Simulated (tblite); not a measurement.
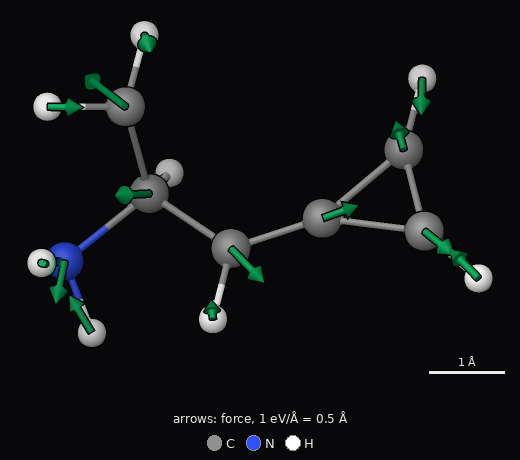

Starting geometry of C6H8N (multiplicity 2) with the computed forces as green arrows. The picture is a ball-and-stick view, seen face on.

The calculation used tblite, GFN2-xTB geometry optimisation, gas phase. 

Q: Is this structure relaxed? If not, where do the atoms go?

A: It isn't relaxed: the largest force vector, on a C atom, is 2.22 eV/Å. The final displacements have little in common with the starting forces (cosine between the two patterns 0.19). The energy falls by 15.7 kcal/mol in 101 geometry steps. The atom that moves furthest after the best rigid fit is an H atom (1.05 Å). By element the largest moves are H 1.05 Å, C 0.51 Å, N 0.39 Å. Near-neighbour distances that change, for instance: C–H 1.106 → 1.063 Å, C–C 1.492 → 1.533 Å, H–N 1.055 → 1.015 Å, C–C 1.502 → 1.471 Å. Among the angles between lasting bonds that change: N–C–C 105.0° → 113.0°, H–C–H 110.7° → 118.3°, C–C–H 112.7° → 119.8°. Among other motions, torsion angles change about C–C by about 40°. Cost: 0.53 s on 1 thread of Arm Neoverse V1, on a shared host.
